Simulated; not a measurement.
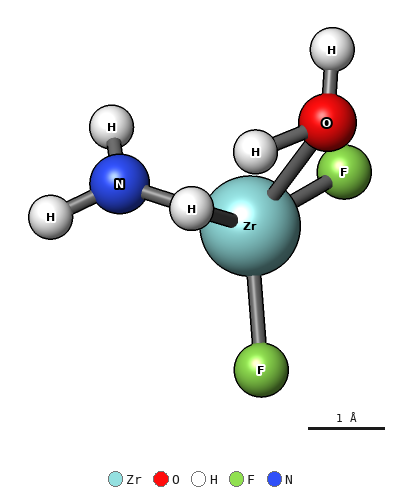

The input geometry (ball-and-stick view, seen at a tilt). Sticks mark near contacts.

## ZrNH$_{5}$OF$_{2}$: molecular dynamics (part 1 of 3)

The run: molecular dynamics of ZrNH$_{5}$OF$_{2}$. Method and program: RKS PBE-D4/def2-SVP.

It belongs to a series of runs on one base structure; here: dynamics from the highest image of the converged band.

## Input
```yaml
crystal:
  periodic: [false, false, false]
  atoms:
    - { symbol: Zr, position_ang: [0.095713, -0.320909, -0.0084] }
    - { symbol: O, position_ang: [0.179307, -0.201657, 2.19814] }
    - { symbol: H, position_ang: [-0.582488, -0.290757, 2.80183] }
    - { symbol: F, position_ang: [1.594208, 0.123847, -1.123724] }
    - { symbol: F, position_ang: [-1.120022, 1.166535, 0.170417] }
    - { symbol: "N", position_ang: [-1.137258, -1.647963, -0.901271] }
    - { symbol: H, position_ang: [-2.163701, -1.62091, -0.880455] }
    - { symbol: H, position_ang: [-0.842425, -2.44648, -1.476828] }
    - { symbol: H, position_ang: [1.096972, -1.801109, 1.017137] }
    - { symbol: H, position_ang: [0.684497, -1.191498, 1.878955] }
basis:
  gaussian: { orbitals: def2-SVP }
hamiltonian:
  xc: pbe
  dispersion: d4
md:
  timestep: 0.5
  n_steps: 200
  ensemble: nve
  temperature: 100.0
  initial_velocities: maxwell_boltzmann
  seed: 9386
```

Machine: 2 threads of Arm Neoverse V1, 24 GiB of memory available, shared host.

Launched with:
```bash
dft run input.yaml --threads 2 --pin off --max-ram 3072MiB --backend cpu --events-out ev --progress --plain --runs-dir out
```

## Output
```
Engine: dft, aarch64-unknown-linux-gnu
Functional definition: PBE
  parameter kappa = 0.804
  parameter beta = 0.06672455060314922
  exchange = pbe_x(kappa = kappa, mu = beta*pi^2/3)
  correlation = pbe_c(beta = beta)
1179 factors; their error is unknown
mean field evaluation 1: about -10306.6145 eV, gradient 9.3e1 eV
mean field evaluation 2: about -10180.4076 eV, gradient 2.5e2 eV
mean field evaluation 4: about -10321.6298 eV, gradient 2.2e1 eV
mean field evaluation 8: about -10322.5739 eV, gradient 2.9e-1 eV
mean field evaluation 16: about -10322.5273 eV, gradient 1.6e-3 eV
mean field -10322.52729541 eV, -379.3458812459 hartree, gradient 2.8e-5 eV, S^2 0.000000; 0 other end points of the search recorded, 0 dependent functions left out
the calculation of the forces begins
reference -10322.52738111 eV, -379.3458843954 hartree; 25, 25 occupied and 87, 87 virtual orbitals, 1179 factors
md step     0: t =     0.00 fs  T =   100.0 K  F+E_penalty+E_count = -10322.70811273 eV  E_kin = 0.103408 eV  conserved = -10322.60470473 eV  (29 SCF iters)
these checks for a lower state are left out or cut short: starts, cluster_reference, orbital_swaps, neighbouring_geometries, increment
1179 factors; their error is unknown
mean field -10322.52583147 eV, -379.3458274471 hartree, gradient 1.8e-5 eV, S^2 0.000000; 0 other end points of the search recorded, 0 dependent functions left out
the calculation of the forces begins
reference -10322.52591714 eV, -379.3458305956 hartree; 25, 25 occupied and 87, 87 virtual orbitals, 1179 factors
md step     1: t =     0.50 fs  T =    98.6 K  F+E_penalty+E_count = -10322.70659897 eV  E_kin = 0.101930 eV  conserved = -10322.60466858 eV  (32 SCF iters, 3 dispersion substeps)
[... from here on the SCF iterations and repeated set-up lines of each step are left out, up to the last step ...]
md step     2: t =     1.00 fs  T =    94.6 K  F+E_penalty+E_count = -10322.70242079 eV  E_kin = 0.097833 eV  conserved = -10322.60458732 eV  (31 SCF iters, 3 dispersion substeps)
md step     3: t =     1.50 fs  T =    89.3 K  F+E_penalty+E_count = -10322.69682715 eV  E_kin = 0.092333 eV  conserved = -10322.60449383 eV  (32 SCF iters, 3 dispersion substeps)
md step     4: t =     2.00 fs  T =    84.0 K  F+E_penalty+E_count = -10322.69127066 eV  E_kin = 0.086849 eV  conserved = -10322.60442172 eV  (32 SCF iters, 3 dispersion substeps)
md step     5: t =     2.50 fs  T =    79.8 K  F+E_penalty+E_count = -10322.68688117 eV  E_kin = 0.082488 eV  conserved = -10322.60439296 eV  (31 SCF iters, 3 dispersion substeps)
md step     6: t =     3.00 fs  T =    77.1 K  F+E_penalty+E_count = -10322.68411735 eV  E_kin = 0.079706 eV  conserved = -10322.60441143 eV  (32 SCF iters, 3 dispersion substeps)
md step     7: t =     3.50 fs  T =    75.7 K  F+E_penalty+E_count = -10322.68270215 eV  E_kin = 0.078239 eV  conserved = -10322.60446336 eV  (31 SCF iters, 3 dispersion substeps)
md step     8: t =     4.00 fs  T =    74.8 K  F+E_penalty+E_count = -10322.68183644 eV  E_kin = 0.077313 eV  conserved = -10322.60452318 eV  (31 SCF iters, 3 dispersion substeps)
md step     9: t =     4.50 fs  T =    73.5 K  F+E_penalty+E_count = -10322.68059498 eV  E_kin = 0.076031 eV  conserved = -10322.60456434 eV  (32 SCF iters, 3 dispersion substeps)
md step    10: t =     5.00 fs  T =    71.4 K  F+E_penalty+E_count = -10322.67835045 eV  E_kin = 0.073783 eV  conserved = -10322.60456719 eV  (32 SCF iters, 3 dispersion substeps)
md step    11: t =     5.50 fs  T =    68.2 K  F+E_penalty+E_count = -10322.67507548 eV  E_kin = 0.070547 eV  conserved = -10322.60452819 eV  (32 SCF iters, 3 dispersion substeps)
md step    12: t =     6.00 fs  T =    64.7 K  F+E_penalty+E_count = -10322.67139157 eV  E_kin = 0.066928 eV  conserved = -10322.60446338 eV  (33 SCF iters, 3 dispersion substeps)
md step    13: t =     6.50 fs  T =    61.8 K  F+E_penalty+E_count = -10322.66831230 eV  E_kin = 0.063908 eV  conserved = -10322.60440442 eV  (32 SCF iters, 3 dispersion substeps)
md step    14: t =     7.00 fs  T =    60.3 K  F+E_penalty+E_count = -10322.66675122 eV  E_kin = 0.062366 eV  conserved = -10322.60438509 eV  (33 SCF iters, 3 dispersion substeps)
md step    15: t =     7.50 fs  T =    60.5 K  F+E_penalty+E_count = -10322.66700579 eV  E_kin = 0.062583 eV  conserved = -10322.60442305 eV  (33 SCF iters, 3 dispersion substeps)
md step    16: t =     8.00 fs  T =    61.9 K  F+E_penalty+E_count = -10322.66849335 eV  E_kin = 0.063986 eV  conserved = -10322.60450783 eV  (32 SCF iters, 3 dispersion substeps)
md step    17: t =     8.50 fs  T =    63.2 K  F+E_penalty+E_count = -10322.66991681 eV  E_kin = 0.065313 eV  conserved = -10322.60460410 eV  (32 SCF iters, 3 dispersion substeps)
md step    18: t =     9.00 fs  T =    63.0 K  F+E_penalty+E_count = -10322.66980690 eV  E_kin = 0.065137 eV  conserved = -10322.60466952 eV  (32 SCF iters, 3 dispersion substeps)
md step    19: t =     9.50 fs  T =    60.4 K  F+E_penalty+E_count = -10322.66717292 eV  E_kin = 0.062497 eV  conserved = -10322.60467589 eV  (32 SCF iters, 3 dispersion substeps)
md step    20: t =    10.00 fs  T =    55.4 K  F+E_penalty+E_count = -10322.66194188 eV  E_kin = 0.057322 eV  conserved = -10322.60462031 eV  (32 SCF iters, 3 dispersion substeps)
md step    21: t =    10.50 fs  T =    48.8 K  F+E_penalty+E_count = -10322.65500074 eV  E_kin = 0.050476 eV  conserved = -10322.60452521 eV  (33 SCF iters, 3 dispersion substeps)
md step    22: t =    11.00 fs  T =    42.0 K  F+E_penalty+E_count = -10322.64785424 eV  E_kin = 0.043429 eV  conserved = -10322.60442564 eV  (32 SCF iters, 3 dispersion substeps)
md step    23: t =    11.50 fs  T =    36.5 K  F+E_penalty+E_count = -10322.64207993 eV  E_kin = 0.037725 eV  conserved = -10322.60435468 eV  (32 SCF iters, 3 dispersion substeps)
md step    24: t =    12.00 fs  T =    33.3 K  F+E_penalty+E_count = -10322.63880748 eV  E_kin = 0.034475 eV  conserved = -10322.60433238 eV  (33 SCF iters, 3 dispersion substeps)
md step    25: t =    12.50 fs  T =    32.9 K  F+E_penalty+E_count = -10322.63839982 eV  E_kin = 0.034039 eV  conserved = -10322.60436128 eV  (32 SCF iters, 3 dispersion substeps)
md step    26: t =    13.00 fs  T =    34.8 K  F+E_penalty+E_count = -10322.64041013 eV  E_kin = 0.035982 eV  conserved = -10322.60442851 eV  (33 SCF iters, 3 dispersion substeps)
md step    27: t =    13.50 fs  T =    38.0 K  F+E_penalty+E_count = -10322.64378810 eV  E_kin = 0.039278 eV  conserved = -10322.60451055 eV  (34 SCF iters, 3 dispersion substeps)
md step    28: t =    14.00 fs  T =    41.3 K  F+E_penalty+E_count = -10322.64725110 eV  E_kin = 0.042670 eV  conserved = -10322.60458099 eV  (35 SCF iters, 3 dispersion substeps)
md step    29: t =    14.50 fs  T =    43.6 K  F+E_penalty+E_count = -10322.64970405 eV  E_kin = 0.045086 eV  conserved = -10322.60461758 eV  (34 SCF iters, 3 dispersion substeps)
md step    30: t =    15.00 fs  T =    44.5 K  F+E_penalty+E_count = -10322.65058615 eV  E_kin = 0.045976 eV  conserved = -10322.60461004 eV  (34 SCF iters, 3 dispersion substeps)
md step    31: t =    15.50 fs  T =    44.0 K  F+E_penalty+E_count = -10322.65002319 eV  E_kin = 0.045458 eV  conserved = -10322.60456563 eV  (35 SCF iters, 3 dispersion substeps)
md step    32: t =    16.00 fs  T =    42.7 K  F+E_penalty+E_count = -10322.64870589 eV  E_kin = 0.044198 eV  conserved = -10322.60450818 eV  (34 SCF iters, 3 dispersion substeps)
md step    33: t =    16.50 fs  T =    41.6 K  F+E_penalty+E_count = -10322.64751805 eV  E_kin = 0.043050 eV  conserved = -10322.60446768 eV  (33 SCF iters, 3 dispersion substeps)
md step    34: t =    17.00 fs  T =    41.2 K  F+E_penalty+E_count = -10322.64707903 eV  E_kin = 0.042615 eV  conserved = -10322.60446359 eV  (35 SCF iters, 3 dispersion substeps)
md step    35: t =    17.50 fs  T =    41.5 K  F+E_penalty+E_count = -10322.64744995 eV  E_kin = 0.042957 eV  conserved = -10322.60449295 eV  (34 SCF iters, 3 dispersion substeps)
md step    36: t =    18.00 fs  T =    42.2 K  F+E_penalty+E_count = -10322.64818236 eV  E_kin = 0.043651 eV  conserved = -10322.60453176 eV  (34 SCF iters, 3 dispersion substeps)
md step    37: t =    18.50 fs  T =    42.7 K  F+E_penalty+E_count = -10322.64868246 eV  E_kin = 0.044132 eV  conserved = -10322.60455040 eV  (34 SCF iters, 3 dispersion substeps)
md step    38: t =    19.00 fs  T =    42.7 K  F+E_penalty+E_count = -10322.64865979 eV  E_kin = 0.044127 eV  conserved = -10322.60453237 eV  (32 SCF iters, 3 dispersion substeps)
md step    39: t =    19.50 fs  T =    42.5 K  F+E_penalty+E_count = -10322.64838249 eV  E_kin = 0.043899 eV  conserved = -10322.60448315 eV  (34 SCF iters, 3 dispersion substeps)
md step    40: t =    20.00 fs  T =    42.7 K  F+E_penalty+E_count = -10322.64859753 eV  E_kin = 0.044171 eV  conserved = -10322.60442615 eV  (34 SCF iters, 3 dispersion substeps)
md step    41: t =    20.50 fs  T =    44.3 K  F+E_penalty+E_count = -10322.65017563 eV  E_kin = 0.045786 eV  conserved = -10322.60438958 eV  (33 SCF iters, 3 dispersion substeps)
md step    42: t =    21.00 fs  T =    47.7 K  F+E_penalty+E_count = -10322.65367777 eV  E_kin = 0.049285 eV  conserved = -10322.60439309 eV  (33 SCF iters, 3 dispersion substeps)
md step    43: t =    21.50 fs  T =    52.8 K  F+E_penalty+E_count = -10322.65904903 eV  E_kin = 0.054608 eV  conserved = -10322.60444054 eV  (33 SCF iters, 3 dispersion substeps)
md step    44: t =    22.00 fs  T =    59.0 K  F+E_penalty+E_count = -10322.66555524 eV  E_kin = 0.061035 eV  conserved = -10322.60452030 eV  (33 SCF iters, 3 dispersion substeps)
md step    45: t =    22.50 fs  T =    65.1 K  F+E_penalty+E_count = -10322.67196331 eV  E_kin = 0.067353 eV  conserved = -10322.60461008 eV  (32 SCF iters, 3 dispersion substeps)
md step    46: t =    23.00 fs  T =    69.8 K  F+E_penalty+E_count = -10322.67688995 eV  E_kin = 0.072206 eV  conserved = -10322.60468436 eV  (32 SCF iters, 3 dispersion substeps)
md step    47: t =    23.50 fs  T =    72.0 K  F+E_penalty+E_count = -10322.67921154 eV  E_kin = 0.074492 eV  conserved = -10322.60471912 eV  (32 SCF iters, 3 dispersion substeps)
md step    48: t =    24.00 fs  T =    71.3 K  F+E_penalty+E_count = -10322.67843718 eV  E_kin = 0.073738 eV  conserved = -10322.60469911 eV  (33 SCF iters, 3 dispersion substeps)
md step    49: t =    24.50 fs  T =    68.0 K  F+E_penalty+E_count = -10322.67493748 eV  E_kin = 0.070313 eV  conserved = -10322.60462446 eV  (33 SCF iters, 3 dispersion substeps)
md step    50: t =    25.00 fs  T =    63.3 K  F+E_penalty+E_count = -10322.66992649 eV  E_kin = 0.065411 eV  conserved = -10322.60451541 eV  (33 SCF iters, 3 dispersion substeps)
md step    51: t =    25.50 fs  T =    58.7 K  F+E_penalty+E_count = -10322.66513245 eV  E_kin = 0.060723 eV  conserved = -10322.60440969 eV  (33 SCF iters, 3 dispersion substeps)
md step    52: t =    26.00 fs  T =    56.0 K  F+E_penalty+E_count = -10322.66220861 eV  E_kin = 0.057860 eV  conserved = -10322.60434906 eV  (34 SCF iters, 3 dispersion substeps)
md step    53: t =    26.50 fs  T =    55.8 K  F+E_penalty+E_count = -10322.66209551 eV  E_kin = 0.057737 eV  conserved = -10322.60435894 eV  (33 SCF iters, 3 dispersion substeps)
md step    54: t =    27.00 fs  T =    58.2 K  F+E_penalty+E_count = -10322.66463933 eV  E_kin = 0.060206 eV  conserved = -10322.60443359 eV  (33 SCF iters, 3 dispersion substeps)
md step    55: t =    27.50 fs  T =    62.0 K  F+E_penalty+E_count = -10322.66868290 eV  E_kin = 0.064145 eV  conserved = -10322.60453830 eV  (33 SCF iters, 3 dispersion substeps)
md step    56: t =    28.00 fs  T =    65.7 K  F+E_penalty+E_count = -10322.67259328 eV  E_kin = 0.067965 eV  conserved = -10322.60462859 eV  (32 SCF iters, 3 dispersion substeps)
md step    57: t =    28.50 fs  T =    68.0 K  F+E_penalty+E_count = -10322.67494214 eV  E_kin = 0.070270 eV  conserved = -10322.60467240 eV  (32 SCF iters, 3 dispersion substeps)
md step    58: t =    29.00 fs  T =    68.0 K  F+E_penalty+E_count = -10322.67500009 eV  E_kin = 0.070337 eV  conserved = -10322.60466305 eV  (31 SCF iters, 3 dispersion substeps)
md step    59: t =    29.50 fs  T =    66.0 K  F+E_penalty+E_count = -10322.67285601 eV  E_kin = 0.068241 eV  conserved = -10322.60461533 eV  (33 SCF iters, 3 dispersion substeps)
md step    60: t =    30.00 fs  T =    62.5 K  F+E_penalty+E_count = -10322.66920518 eV  E_kin = 0.064652 eV  conserved = -10322.60455299 eV  (32 SCF iters, 3 dispersion substeps)
md step    61: t =    30.50 fs  T =    58.5 K  F+E_penalty+E_count = -10322.66498974 eV  E_kin = 0.060493 eV  conserved = -10322.60449673 eV  (33 SCF iters, 3 dispersion substeps)
md step    62: t =    31.00 fs  T =    54.8 K  F+E_penalty+E_count = -10322.66107602 eV  E_kin = 0.056618 eV  conserved = -10322.60445829 eV  (32 SCF iters, 3 dispersion substeps)
md step    63: t =    31.50 fs  T =    51.9 K  F+E_penalty+E_count = -10322.65806370 eV  E_kin = 0.053623 eV  conserved = -10322.60444066 eV  (33 SCF iters, 3 dispersion substeps)
md step    64: t =    32.00 fs  T =    50.1 K  F+E_penalty+E_count = -10322.65623026 eV  E_kin = 0.051789 eV  conserved = -10322.60444152 eV  (32 SCF iters, 3 dispersion substeps)
md step    65: t =    32.50 fs  T =    49.4 K  F+E_penalty+E_count = -10322.65556768 eV  E_kin = 0.051113 eV  conserved = -10322.60445492 eV  (32 SCF iters, 3 dispersion substeps)
md step    66: t =    33.00 fs  T =    49.7 K  F+E_penalty+E_count = -10322.65587531 eV  E_kin = 0.051402 eV  conserved = -10322.60447312 eV  (33 SCF iters, 3 dispersion substeps)
md step    67: t =    33.50 fs  T =    50.7 K  F+E_penalty+E_count = -10322.65688229 eV  E_kin = 0.052394 eV  conserved = -10322.60448817 eV  (33 SCF iters, 3 dispersion substeps)
md step    68: t =    34.00 fs  T =    52.1 K  F+E_penalty+E_count = -10322.65837070 eV  E_kin = 0.053876 eV  conserved = -10322.60449493 eV  (33 SCF iters, 3 dispersion substeps)
md step    69: t =    34.50 fs  T =    53.9 K  F+E_penalty+E_count = -10322.66024916 eV  E_kin = 0.055754 eV  conserved = -10322.60449517 eV  (32 SCF iters, 3 dispersion substeps)
md step    70: t =    35.00 fs  T =    56.1 K  F+E_penalty+E_count = -10322.66251958 eV  E_kin = 0.058021 eV  conserved = -10322.60449864 eV  (32 SCF iters, 3 dispersion substeps)
md step    71: t =    35.50 fs  T =    58.6 K  F+E_penalty+E_count = -10322.66512735 eV  E_kin = 0.060610 eV  conserved = -10322.60451777 eV  (33 SCF iters, 3 dispersion substeps)
md step    72: t =    36.00 fs  T =    61.1 K  F+E_penalty+E_count = -10322.66777848 eV  E_kin = 0.063221 eV  conserved = -10322.60455728 eV  (32 SCF iters, 3 dispersion substeps)
md step    73: t =    36.50 fs  T =    63.1 K  F+E_penalty+E_count = -10322.66987745 eV  E_kin = 0.065271 eV  conserved = -10322.60460616 eV  (32 SCF iters, 3 dispersion substeps)
md step    74: t =    37.00 fs  T =    63.9 K  F+E_penalty+E_count = -10322.67070098 eV  E_kin = 0.066061 eV  conserved = -10322.60464042 eV  (31 SCF iters, 3 dispersion substeps)
md step    75: t =    37.50 fs  T =    63.0 K  F+E_penalty+E_count = -10322.66976502 eV  E_kin = 0.065130 eV  conserved = -10322.60463504 eV  (33 SCF iters, 3 dispersion substeps)
md step    76: t =    38.00 fs  T =    60.5 K  F+E_penalty+E_count = -10322.66718804 eV  E_kin = 0.062606 eV  conserved = -10322.60458242 eV  (33 SCF iters, 3 dispersion substeps)
md step    77: t =    38.50 fs  T =    57.4 K  F+E_penalty+E_count = -10322.66380509 eV  E_kin = 0.059307 eV  conserved = -10322.60449802 eV  (33 SCF iters, 3 dispersion substeps)
md step    78: t =    39.00 fs  T =    54.7 K  F+E_penalty+E_count = -10322.66093064 eV  E_kin = 0.056516 eV  conserved = -10322.60441437 eV  (30 SCF iters, 3 dispersion substeps)
md step    79: t =    39.50 fs  T =    53.7 K  F+E_penalty+E_count = -10322.65986356 eV  E_kin = 0.055499 eV  conserved = -10322.60436504 eV  (33 SCF iters, 3 dispersion substeps)
md step    80: t =    40.00 fs  T =    55.1 K  F+E_penalty+E_count = -10322.66137399 eV  E_kin = 0.057005 eV  conserved = -10322.60436875 eV  (33 SCF iters, 3 dispersion substeps)
md step    81: t =    40.50 fs  T =    59.0 K  F+E_penalty+E_count = -10322.66541165 eV  E_kin = 0.060989 eV  conserved = -10322.60442237 eV  (33 SCF iters, 3 dispersion substeps)
md step    82: t =    41.00 fs  T =    64.4 K  F+E_penalty+E_count = -10322.67114560 eV  E_kin = 0.066641 eV  conserved = -10322.60450506 eV  (32 SCF iters, 3 dispersion substeps)
md step    83: t =    41.50 fs  T =    70.3 K  F+E_penalty+E_count = -10322.67727820 eV  E_kin = 0.072689 eV  conserved = -10322.60458901 eV  (31 SCF iters, 3 dispersion substeps)
md step    84: t =    42.00 fs  T =    75.3 K  F+E_penalty+E_count = -10322.68247475 eV  E_kin = 0.077825 eV  conserved = -10322.60465008 eV  (32 SCF iters, 3 dispersion substeps)
md step    85: t =    42.50 fs  T =    78.4 K  F+E_penalty+E_count = -10322.68574968 eV  E_kin = 0.081077 eV  conserved = -10322.60467277 eV  (32 SCF iters, 3 dispersion substeps)
md step    86: t =    43.00 fs  T =    79.4 K  F+E_penalty+E_count = -10322.68671924 eV  E_kin = 0.082067 eV  conserved = -10322.60465188 eV  (32 SCF iters, 3 dispersion substeps)
md step    87: t =    43.50 fs  T =    78.4 K  F+E_penalty+E_count = -10322.68568835 eV  E_kin = 0.081095 eV  conserved = -10322.60459325 eV  (33 SCF iters, 3 dispersion substeps)
md step    88: t =    44.00 fs  T =    76.4 K  F+E_penalty+E_count = -10322.68356221 eV  E_kin = 0.079049 eV  conserved = -10322.60451294 eV  (33 SCF iters, 3 dispersion substeps)
md step    89: t =    44.50 fs  T =    74.6 K  F+E_penalty+E_count = -10322.68158832 eV  E_kin = 0.077153 eV  conserved = -10322.60443541 eV  (33 SCF iters, 3 dispersion substeps)
md step    90: t =    45.00 fs  T =    74.1 K  F+E_penalty+E_count = -10322.68097012 eV  E_kin = 0.076584 eV  conserved = -10322.60438600 eV  (32 SCF iters, 3 dispersion substeps)
md step    91: t =    45.50 fs  T =    75.5 K  F+E_penalty+E_count = -10322.68247021 eV  E_kin = 0.078089 eV  conserved = -10322.60438133 eV  (33 SCF iters, 3 dispersion substeps)
md step    92: t =    46.00 fs  T =    79.0 K  F+E_penalty+E_count = -10322.68616130 eV  E_kin = 0.081741 eV  conserved = -10322.60441981 eV  (32 SCF iters, 3 dispersion substeps)
md step    93: t =    46.50 fs  T =    84.1 K  F+E_penalty+E_count = -10322.69144600 eV  E_kin = 0.086962 eV  conserved = -10322.60448409 eV  (31 SCF iters, 3 dispersion substeps)
md step    94: t =    47.00 fs  T =    89.7 K  F+E_penalty+E_count = -10322.69732121 eV  E_kin = 0.092770 eV  conserved = -10322.60455092 eV  (31 SCF iters, 3 dispersion substeps)
md step    95: t =    47.50 fs  T =    94.9 K  F+E_penalty+E_count = -10322.70273749 eV  E_kin = 0.098135 eV  conserved = -10322.60460289 eV  (32 SCF iters, 3 dispersion substeps)
md step    96: t =    48.00 fs  T =    98.9 K  F+E_penalty+E_count = -10322.70687632 eV  E_kin = 0.102243 eV  conserved = -10322.60463377 eV  (33 SCF iters, 3 dispersion substeps)
md step    97: t =    48.50 fs  T =   101.2 K  F+E_penalty+E_count = -10322.70925987 eV  E_kin = 0.104614 eV  conserved = -10322.60464556 eV  (30 SCF iters, 3 dispersion substeps)
md step    98: t =    49.00 fs  T =   101.6 K  F+E_penalty+E_count = -10322.70973324 eV  E_kin = 0.105092 eV  conserved = -10322.60464094 eV  (33 SCF iters, 3 dispersion substeps)
md step    99: t =    49.50 fs  T =   100.4 K  F+E_penalty+E_count = -10322.70842250 eV  E_kin = 0.103803 eV  conserved = -10322.60461949 eV  (32 SCF iters, 3 dispersion substeps)
md step   100: t =    50.00 fs  T =    97.8 K  F+E_penalty+E_count = -10322.70572961 eV  E_kin = 0.101150 eV  conserved = -10322.60457992 eV  (32 SCF iters, 3 dispersion substeps)
md step   101: t =    50.50 fs  T =    94.6 K  F+E_penalty+E_count = -10322.70233060 eV  E_kin = 0.097803 eV  conserved = -10322.60452725 eV  (33 SCF iters, 3 dispersion substeps)
md step   102: t =    51.00 fs  T =    91.5 K  F+E_penalty+E_count = -10322.69907989 eV  E_kin = 0.094603 eV  conserved = -10322.60447678 eV  (33 SCF iters, 3 dispersion substeps)
```

Time and hardware: the PBE-D4/def2-SVP dynamics run behind this (10 atoms in its input) needed 9 min (wall time) on 2 threads of Arm Neoverse V1. The machine was shared, and the program was a development build.
